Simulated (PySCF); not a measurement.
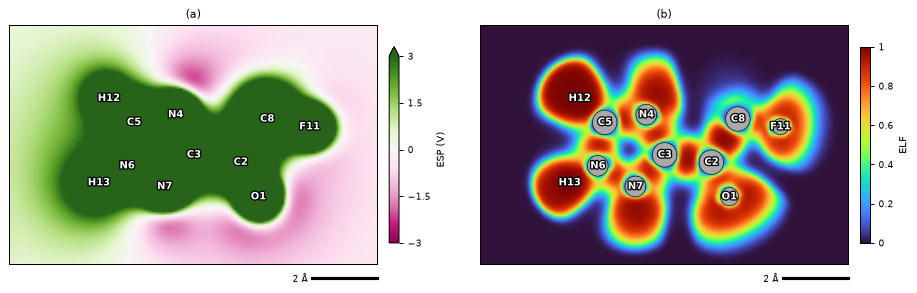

Figure. C$_{4}$H$_{2}$F$_{3}$N$_{3}$O (SMILES O=C(c1nc[nH]n1)C(F)(F)F). (a) molecular electrostatic potential; (b) electron localisation function on the plane of atoms N4, C3 and N7. Grey discs cover the atomic cores in the ELF map.

Geometry: GFN2-xTB.

These are results of PBE0/pcSseg-1, SCF density, gas phase, non-relativistic (PySCF), not measurements.

```xyz
13

O    -1.2308   -1.5108    1.5770
C    -1.0045   -0.6737    0.7508
C     0.3024   -0.3001    0.2233
N     0.4822    0.6628   -0.7181
C     1.7698    0.6821   -0.9065
N     2.3588   -0.2389   -0.1066
N     1.4409   -0.8614    0.6076
C    -2.1627    0.1560    0.1158
F    -2.2260   -0.0146   -1.2099
F    -2.0188    1.4656    0.3510
F    -3.3442   -0.2068    0.6166
H     2.2941    1.3217   -1.5850
H     3.3344   -0.4814   -0.0052
```

**Describe what can be read from this map.**

The section cuts through O, C, N, F and H sites. C–O (1.20 Å): the ELF peaks at about 0.85 between the atoms; a short, multiple covalent bond. C–N (1.30 Å): the ELF peaks at about 0.90 between the atoms, as expected for localised, covalent bonding. N–N (1.32 Å): the ELF peaks at about 0.90 between the atoms; a covalent bond. C–F (1.33 Å): the ELF peaks at about 0.85 between the atoms, as expected for a shared but strongly polarised pair. C–C (1.46 Å): the ELF peaks at about 0.95 between the atoms, as expected for a covalent bond. The ELF also peaks beside O1, N7, F11 and N4, away from the bonds: lone-pair regions. Outside the dense part of the molecule the potential is most negative (−2.1 V) near N4.

The PBE0/pcSseg-1 NMR shielding run behind this (13 atoms in its input) took 37 s on one thread of Intel Xeon Platinum 8488C, with a peak memory of 0.84 GiB. The host was shared, so the time is rough.
